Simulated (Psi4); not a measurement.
**Run report: C3H7B (charge +1), single-point calculation**

System: C3H7B, charge +1, multiplicity 2.
Method: PBE/STO-3G, UKS (Psi4 1.11).

The run did not end well. The geometry is that of the parent species in another charge or spin state. The geometry comes from this level: PBE0-D4/def2-TZVP.

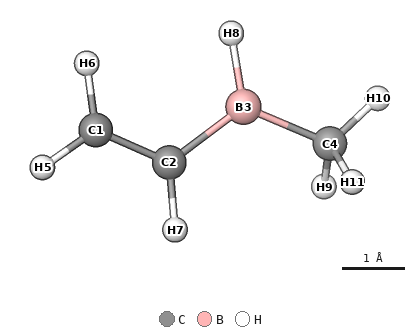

Figure 1. The structure as given in the input (ball-and-stick view, seen at a tilt; atoms are numbered from 1 in the order of the input). Bond lengths as drawn: B–C 1.54 to 1.56 Å, B–H 1.20 Å, C–C 1.34 Å and C–H 1.09 to 1.10 Å.

## Input file (input.dat)
```
memory 1.6 GB

molecule {
  1 2
  C     -1.811200     0.396800     0.970100
  C     -0.942800    -0.124700     0.097600
  B      0.556800     0.239600     0.148600
  C      1.587000    -0.368900    -0.853000
  H     -2.871700     0.158400     0.964800
  H     -1.475800     1.092700     1.734300
  H     -1.331100    -0.818800    -0.648500
  H      0.894500     1.017600     1.001800
  H      1.279900    -0.144300    -1.882900
  H      2.618100    -0.040700    -0.722200
  H      1.561700    -1.464800    -0.790200
  units angstrom
  symmetry c1
}

set globals {
  basis                   STO-3G
  reference               uks
  puream                  true
  scf_type                pk
  dft_radial_points       99
  dft_spherical_points    590
  maxiter                 100
  d_convergence           1e-06
  soscf                   true
  soscf_start_convergence 0.001
}

e = energy("pbe")
```

Run on 1 thread of Intel Xeon (Granite Rapids), 64 GiB of memory available, shared host.

Command:
```bash
psi4 -i input.dat -o output.dat -n 1
```

## The program's output
```
Psi4 1.11 release

   => Loading Basis Set <=

    Name: STO-3G
    Role: ORBITAL
    Keyword: BASIS

         ---------------------------------------------------------
                                   SCF
                              UKS Reference
                        1 Threads,   1525 MiB Core
         ---------------------------------------------------------

  ==> Geometry <==

    Molecular point group: c1
    Full point group: C1

    Geometry (in Angstrom), charge = 1, multiplicity = 2:

       Center              X                  Y                   Z               Mass
    ------------   -----------------  -----------------  -----------------  -----------------
         C           -1.678151733834     0.373221214853     0.898577474673    12.000000000000
         C           -0.809751733834    -0.148278785147     0.026077474673    12.000000000000
         B            0.689848266166     0.216021214853     0.077077474673    11.009305360000
         C            1.720048266166    -0.392478785147    -0.924522525327    12.000000000000
         H           -2.738651733834     0.134821214853     0.893277474673     1.007825032230
         H           -1.342751733834     1.069121214853     1.662777474673     1.007825032230
         H           -1.198051733834    -0.842378785147    -0.720022525327     1.007825032230
         H            1.027548266166     0.994021214853     0.930277474673     1.007825032230
         H            1.412948266166    -0.167878785147    -1.954422525327     1.007825032230
         H            2.751148266166    -0.064278785147    -0.793722525327     1.007825032230
         H            1.694748266166    -1.488378785147    -0.861722525327     1.007825032230

  Running in c1 symmetry.

  Rotational constants: A =      1.13719  B =      0.12655  C =      0.11627 [cm^-1]
  Rotational constants: A =  34092.16703  B =   3793.98662  C =   3485.68016 [MHz]
  Nuclear repulsion =   98.722250610762131

  Charge       = 1
  Multiplicity = 2
  Electrons    = 29
  Nalpha       = 15
  Nbeta        = 14

  ==> Algorithm <==

  SCF Algorithm Type is PK.
  DIIS enabled.
  MOM disabled.
  Fractional occupation disabled.
  Guess Type is SAD.
  Energy threshold   = 1.00e-06
  Density threshold  = 1.00e-06
  Integral threshold = 1.00e-12

  ==> Primary Basis <==

  Basis Set: STO-3G
    Blend: STO-3G
    Number of shells: 19
    Number of basis functions: 27
    Number of Cartesian functions: 27
    Spherical Harmonics?: true
    Max angular momentum: 1

  ==> DFT Potential <==

   => LibXC <=

    Version 7.1.2

   => Composite Functional: PBE <=

    PBE GGA Exchange-Correlation Functional

    Deriv               =              1
    GGA                 =           TRUE
    Meta                =          FALSE

    Exchange Hybrid     =          FALSE
    MP2 Hybrid          =          FALSE

   => Exchange Functionals <=

    1.0000     XC_GGA_X_PBE

   => Correlation Functionals <=

    1.0000     XC_GGA_C_PBE

   => LibXC Density Thresholds  <==

    XC_GGA_C_PBE:  1.00E-12
    XC_GGA_X_PBE:  1.00E-15

   => Molecular Quadrature <=

    Radial Scheme          =       TREUTLER
    Pruning Scheme         =           NONE
    Nuclear Scheme         =       TREUTLER

    Blocking Scheme        =         OCTREE
    BS radius alpha        =              1
    Pruning alpha          =              1
    Radial Points          =             99
    Spherical Points       =            590
    Total Points           =         601623
    Total Blocks           =           4252
    Max Points             =            256
    Max Functions          =             26
    Weights Tolerance      =       1.00E-15

  ==> Integral Setup <==

  Using in-core PK algorithm.
   Calculation information:
      Number of atoms:                  11
      Number of AO shells:              19
      Number of primitives:             57
      Number of atomic orbitals:        27
      Number of basis functions:        27

      Integral cutoff                 1.00e-12
      Number of threads:                 1

  Performing in-core PK
  Using 143262 doubles for integral storage.
  We computed 17542 shell quartets total.
  Whereas there are 18145 unique shell quartets.

  ==> DiskJK: Disk-Based J/K Matrices <==

    J tasked:                  Yes
    K tasked:                   No
    wK tasked:                  No
    Memory [MiB]:              706
    Schwarz Cutoff:          1E-12

  Cached 100.0% of DFT collocation blocks in 0.427 [GiB].

  Minimum eigenvalue in the overlap matrix is 1.8627866507E-01.
  Reciprocal condition number of the overlap matrix is 7.7390227209E-02.
    Using symmetric orthogonalization.

  ==> Pre-Iterations <==

  SCF Guess: Superposition of Atomic Densities via on-the-fly atomic UHF (no occupation information).

   -------------------------
    Irrep   Nso     Nmo
   -------------------------
     A         27      27
   -------------------------
    Total      27      27
   -------------------------

  ==> Iterations <==

                        Total Energy        Delta E     RMS |[F,P]|

   @UKS iter SAD:  -139.34586987340452   -1.39346e+02   0.00000e+00
   @UKS iter   1:  -140.98864524238400   -1.64278e+00   1.00175e-02 ADIIS/DIIS
   @UKS iter   2:  -139.90972255607028    1.07892e+00   3.31060e-02 ADIIS/DIIS
   @UKS iter   3:  -140.99325602834111   -1.08353e+00   8.41791e-03 ADIIS/DIIS
   @UKS iter   4:  -141.02627158878269   -3.30156e-02   6.03010e-03 ADIIS/DIIS
   @UKS iter   5:  -141.04089073668951   -1.46191e-02   3.84700e-03 ADIIS/DIIS
   @UKS iter   6:  -140.98088589325826    6.00048e-02   8.87993e-03 ADIIS/DIIS
   @UKS iter   7:  -140.99142147025128   -1.05356e-02   7.96718e-03 ADIIS/DIIS
   @UKS iter   8:  -140.99129097748136    1.30493e-04   7.98479e-03 ADIIS/DIIS
   @UKS iter   9:  -140.99335686089799   -2.06588e-03   7.81826e-03 ADIIS/DIIS
[... 81 lines of further cycles ...]
   @UKS iter  91:  -140.99519191213852   -3.52974e-04   7.66127e-03 ADIIS/DIIS
   @UKS iter  92:  -140.99207945040308    3.11246e-03   7.90908e-03 ADIIS/DIIS
   @UKS iter  93:  -140.98916977950006    2.90967e-03   8.14596e-03 ADIIS/DIIS
   @UKS iter  94:  -140.98648630204761    2.68348e-03   8.36196e-03 ADIIS/DIIS
   @UKS iter  95:  -140.98660246101082   -1.16159e-04   8.35330e-03 ADIIS/DIIS
   @UKS iter  96:  -141.03631488778242   -4.97124e-02   4.53992e-03 ADIIS/DIIS
   @UKS iter  97:  -141.01301403201268    2.33009e-02   6.40266e-03 ADIIS/DIIS
   @UKS iter  98:  -141.00776746025255    5.24657e-03   6.70660e-03 ADIIS/DIIS
   @UKS iter  99:  -141.00733923432443    4.28226e-04   6.73920e-03 ADIIS/DIIS
   @UKS iter 100:  -141.01048848709149   -3.14925e-03   6.56183e-03 ADIIS/DIIS

PsiException: Could not converge SCF iterations in 100 iterations.

  Failed to converge.

psi4.driver.p4util.exceptions.SCFConvergenceError: Could not converge SCF iterations in 100 iterations.

Printing out the relevant lines from the Psithon --> Python processed input file:
    core.set_global_option("DFT_SPHERICAL_POINTS", 590)
    core.set_global_option("MAXITER", 100)
    core.set_global_option("D_CONVERGENCE", 1e-06)
    core.set_global_option("SOSCF", "true")
    core.set_global_option("SOSCF_START_CONVERGENCE", 0.001)
--> e = energy("pbe")

!-------------------------------------------------------!
!                                                       !
!  Could not converge SCF iterations in 100 iterations. !
!                                                       !
!-------------------------------------------------------!

    Psi4 run time: 0:01:08.85
```

## Outcome

| quantity | value |
| --- | --- |
| outcome | not converged |
| wall time | 70 s |
| peak memory | 0.7 GiB |

## Diagnosis

The run did not converge: “Could not converge SCF iterations in 100 iterations.” Its last values aren't those of a finished run.
